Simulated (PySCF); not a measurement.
## A study: H2Se, SMILES `[SeH2]`

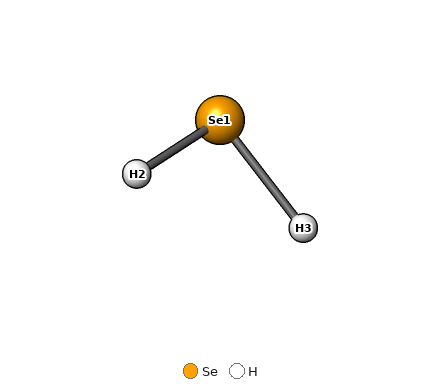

The molecule, with its atoms numbered as below. No frequency check shows the geometry to be a minimum.

Cartesian coordinates (Å):

```
Se1      0.0000   -0.0558    0.0000
H2       1.0283    0.9487    0.0000
H3      -1.0285    0.9485    0.0000
```

### 1. Bonding charge

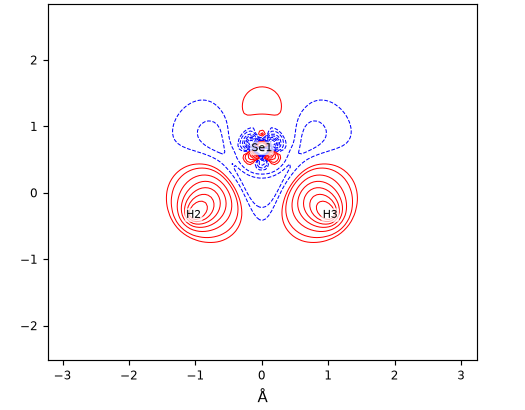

Deformation density (molecule less spherical, spin-averaged free atoms) in the molecular plane; contours at ±0.05 to ±0.8 e/Å³; solid red lines: gain, dashed blue lines: loss.

Method: ωB97X/def2-TZVP; geometry: GFN2-xTB; program: PySCF.

Q: How much density has each bond in this plane gained at its critical point, relative to the free atoms?

A: Se1–H2 and Se1–H3: +0.33 e/Å³ at the bond critical point (bond length 1.44 Å, Mayer order 1.0). In all, 0.7 electrons gather in the regions of gain relative to the promolecule.

Q: Where do the Hirshfeld charges lie?

A: The highest Hirshfeld charge is on H2 and H3 (+0.02 e), the lowest on Se1 (−0.05 e).

### 2. Bond critical points

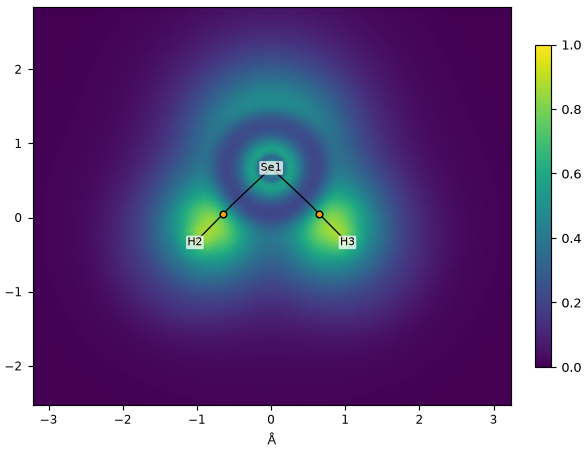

Localised orbital locator (LOL) in the molecular plane, with bond paths and bond critical points (dots).

Q: What values does LOL take at the bond critical points in this plane?

A: Se1–H2 and Se1–H3: about 0.68. Values above 0.5 mark slow, localised electrons, as in shared pairs; low values at a critical point mark a polar or closed-shell contact whose critical point lies between the shells.

Q: Where along Se1–H2 does the critical point lie?

A: 0.89 Å from Se1 and 0.54 Å from H2.

### 3. Electrostatic potential

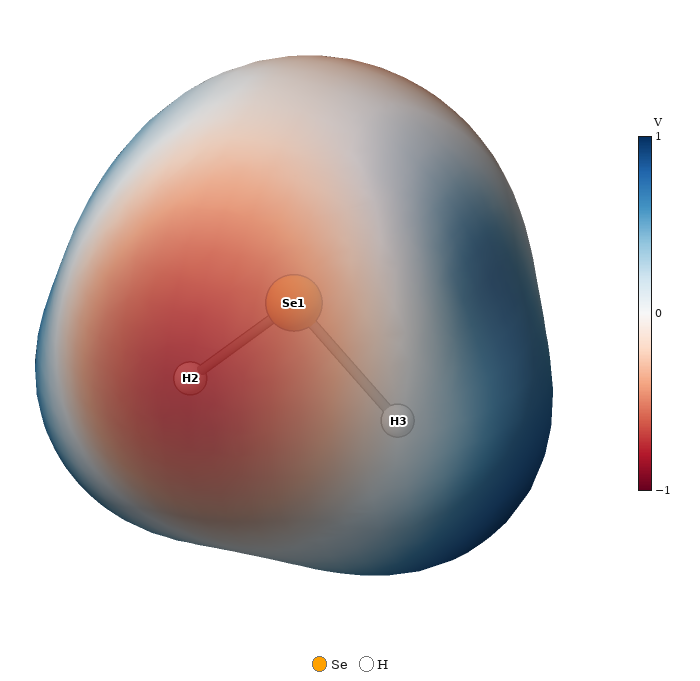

Electrostatic potential on the surface of electron density 0.001 a.u.

Q: Where are the extremes of the potential on the surface?

A: Highest: 0.93 V, 1.4 Å from H2, and at like points elsewhere. Lowest: −0.71 V, 2.4 Å from Se1, and at like points elsewhere. The surface is sampled at points, so like sites can differ by a few per cent and only the strongest of them is named.

### 4. In an electric field

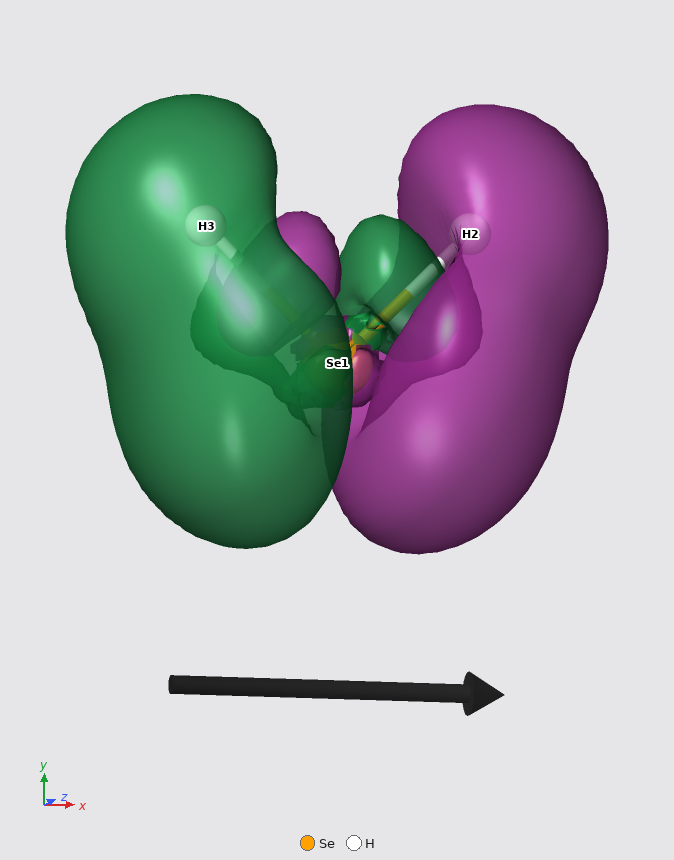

Change of the electron density in a uniform field of 0.21 V/Å along +x (arrow), surfaces at ±0.001 e/Å³ (green: gain, purple: loss).

Method: ωB97X/def2-TZVP; geometry: GFN2-xTB; program: PySCF. A basis without diffuse functions makes polarisabilities too small.

Q: How large is the response?

A: The induced dipole is 0.27 D (along the field); α along this axis, from the fields in both directions, is 27 bohr³ (4.0 Å³).

Q: Which atoms gain and lose the most charge?

A: Electrons gather most on H3 (Hirshfeld charge changes by −0.009 e) and leave H2 most (+0.009 e); 0.029 electrons are displaced in all.

### 5. Removing or adding an electron

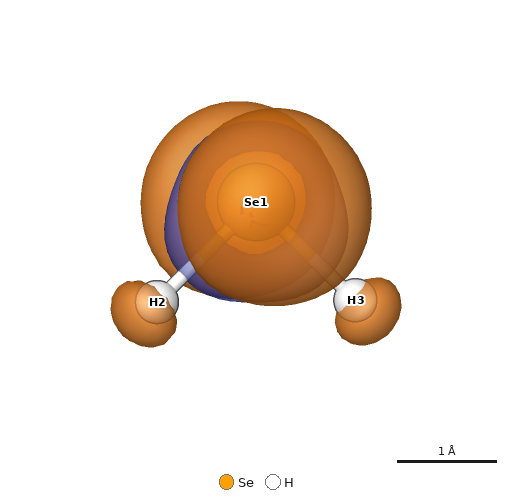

Fukui function f⁻ = ρ(N) − ρ(N−1) at fixed geometry, surfaces at ±0.04 e/Å³ (orange positive, blue negative).

PySCF calculation, ωB97X/def2-TZVP, gas phase; geometry: GFN2-xTB.

Q: On which atoms does the density change most on removal of an electron?

A: f⁻ (Hirshfeld-condensed) is largest on Se1 (0.78); the vertical ionisation energy is 9.83 eV. Condensed values hint at sites of electrophilic attack but needn't mark the atom that reacts. Orbital relaxation makes it negative in places (0.09 e in all).

The PySCF runs shown took 5.8 s, 8.4 s and 21 s on 1 thread of Intel(R) Xeon(R) Platinum 8259CL CPU @ 2.50GHz (Skylake/Cascade Lake) (shared host).
